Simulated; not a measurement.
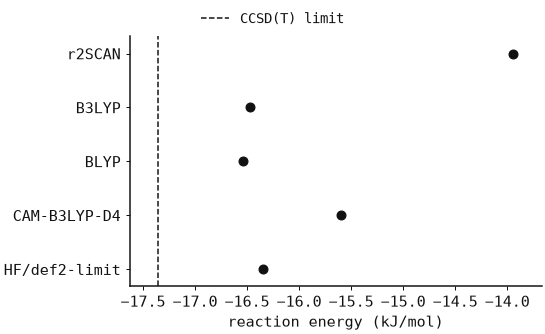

Electronic reaction energy of BSi₂H₇ (B[SiH2][SiH3]) + GeH₄ ([GeH4]) → BGeSiH₇ (B[SiH2][GeH3]) + SiH₄ ([SiH4]) (SMILES in brackets) at several levels (functionals in def2-TZVPP unless a basis is named), isolated molecules at PBE0-D4 triple-zeta geometries, minima by their frequencies, no zero-point or thermal terms. The line is frozen-core CCSD(T) at the basis limit (MP2 extrapolated from triple and quadruple zeta, plus CCSD(T) less MP2 in a smaller set). No dispersion term is added to r2SCAN, B3LYP and BLYP.

**Which level comes closest to the line (CCSD(T) limit), and which misses most?**

Closest BLYP (−16.5 kJ/mol), against −17.4 kJ/mol; farthest r2SCAN (−13.9 kJ/mol).

**Give the values.**

```csv
level,kJ/mol,less CCSD(T) limit
r2SCAN,−13.9,3.4
B3LYP,−16.5,0.9
BLYP,−16.5,0.8
CAM-B3LYP-D4,−15.6,1.8
HF/def2-limit,−16.3,1.0
CCSD(T) limit,−17.4,0.0
```

Caveats: no scalar relativity up to krypton; outer-core shells are correlated without core-valence functions, which makes the correlated values less sure.
